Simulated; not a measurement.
## Frequency calculation, with input and output: C₂H₃N

- system: C₂H₃N
- method: HF/STO-3G, RHF

The geometry was optimised with HF/STO-3G. Figures and captions count atoms from 1; the log counts them from 0 in places.

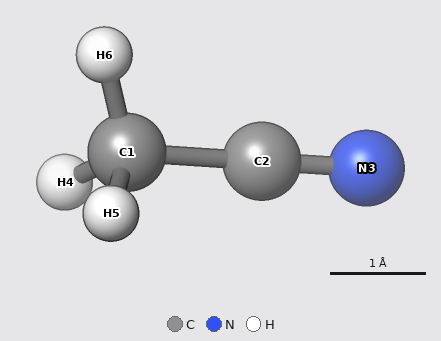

Figure 1. The input geometry (ball-and-stick view, seen at a tilt; atoms are numbered from 1 in the order of the input). Bond lengths as drawn: C–C 1.49 Å, C–H 1.09 Å and C–N 1.15 Å.

Results in brief

```tsv
quantity	value
outcome	converged
total energy	−130.271541 hartree
basis functions	18
largest force	0.000 eV/Å
zero-point energy	0.053560 hartree
dipole moment	3.10 D
wavenumbers, lowest and highest	438 and 3743 cm⁻¹
hardware	1 thread of Arm Neoverse V1, 24 GiB of memory available, shared host
wall time	3.3 s
peak memory	0.082 GiB
```

The input
```yaml
crystal:
  periodic: [false, false, false]
  atoms:
    - {symbol: C, position_ang: [-0.289656, 0.345677, -0.220931]}
    - {symbol: C, position_ang: [0.567708, -0.677492, 0.433022]}
    - {symbol: N, position_ang: [1.233499, -1.472074, 0.940835]}
    - {symbol: H, position_ang: [0.108581, 0.590733, -1.203753]}
    - {symbol: H, position_ang: [-1.302560, -0.036079, -0.334382]}
    - {symbol: H, position_ang: [-0.317572, 1.249225, 0.385209]}
basis:
  gaussian: {orbitals: STO-3G}
hamiltonian: {xc: hf}
phonons: {temperatures: {t_min: 298.15, t_max: 298.15, t_step: 1}}
```

Launched with:
```bash
dft run job.yaml --threads 1 --pin off --max-ram 3480MiB --events-out events.jsonl --progress --plain --runs-dir runs
```

What the program printed
```
Functional definition: HF
  name "HF"
  exchange = exact_x
  correlation = 0
266 factors; integrals over basis functions are off by at most 7.4e-6 eV
mean field evaluation 1: about -3541.5282 eV, gradient 3.4e1 eV
mean field evaluation 2: about -3541.5566 eV, gradient 3.4e1 eV
mean field evaluation 4: about -3544.8461 eV, gradient 2.2e0 eV
mean field evaluation 8: about -3544.8692 eV, gradient 4.2e-2 eV
mean field -3544.86922700 eV, -130.2715412936 hartree, gradient 3.1e-5 eV, S^2 0.000000; 0 other end points of the search recorded, 0 dependent functions left out
the calculation of the forces begins
reference -3544.86922700 eV, -130.2715412936 hartree; 11, 11 occupied and 7, 7 virtual orbitals, 266 factors
these checks for a lower state are left out or cut short: stability, starts, cluster_reference, orbital_swaps, neighbouring_geometries, increment
266 factors; integrals over basis functions are off by at most 7.3e-6 eV
mean field evaluation 16: about -3544.8690 eV, gradient 1.9e-4 eV
mean field -3544.86899404 eV, -130.2715327326 hartree, gradient 2.9e-6 eV, S^2 0.000000; 0 other end points of the search recorded, 0 dependent functions left out
[... from here on the field's lines of each further geometry are left out, up to the last ...]
the calculation of the forces begins
reference -3544.86915749 eV, -130.2715387391 hartree; 11, 11 occupied and 7, 7 virtual orbitals, 266 factors
these checks for a lower state are left out or cut short: stability, starts, cluster_reference, orbital_swaps, neighbouring_geometries, increment
266 factors; integrals over basis functions are off by at most 7.4e-6 eV
mean field -3544.86915746 eV, -130.2715387382 hartree, gradient 2.9e-6 eV, S^2 0.000000; 0 other end points of the search recorded, 0 dependent functions left out
the calculation of the forces begins
reference -3544.86915746 eV, -130.2715387382 hartree; 11, 11 occupied and 7, 7 virtual orbitals, 266 factors
Total energy: -3544.86922700 eV, -130.2715412936 hartree
Atom 0 at    -0.289656     0.345677    -0.220931 Å, force     0.000029     0.000012     0.000056 eV/Å
Atom 1 at     0.567708    -0.677492     0.433022 Å, force    -0.000239     0.000172    -0.000263 eV/Å
Atom 2 at     1.233499    -1.472074     0.940835 Å, force     0.000183    -0.000152     0.000188 eV/Å
Atom 3 at     0.108581     0.590733    -1.203753 Å, force    -0.000011    -0.000006     0.000030 eV/Å
Atom 4 at    -1.302560    -0.036079    -0.334382 Å, force     0.000030     0.000013     0.000005 eV/Å
Atom 5 at    -0.317572     1.249225     0.385209 Å, force     0.000007    -0.000039    -0.000017 eV/Å
Dipole moment:    -0.371808     0.443720    -0.283590 e Å
Vibrations: 437.91 437.91 1037.51 1256.55 1256.56 1697.46 1783.36 1783.36 2765.29 3567.95 3743.05 3743.07 cm⁻¹, zero-point energy 1.457432 eV
```

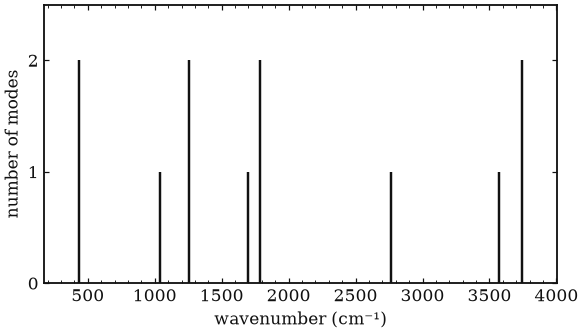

Figure 2. Harmonic vibrational wavenumbers from the force constants; neighbouring modes closer than 15 cm⁻¹ are counted in one stick. 12 modes from 438 to 3743 cm⁻¹, none imaginary.

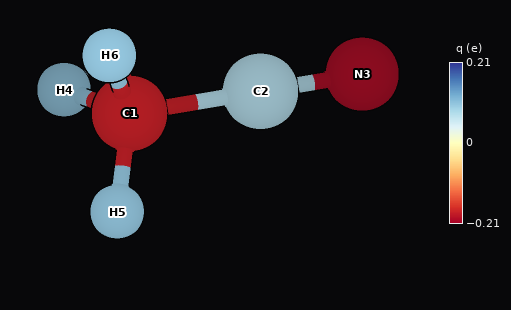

Figure 3. Mulliken charges, as the colour of each atom (ball-and-stick view, seen at a tilt; atoms are numbered from 1 in the order of the input). By element: C −0.18 to +0.07, N −0.20 and H +0.10 e.
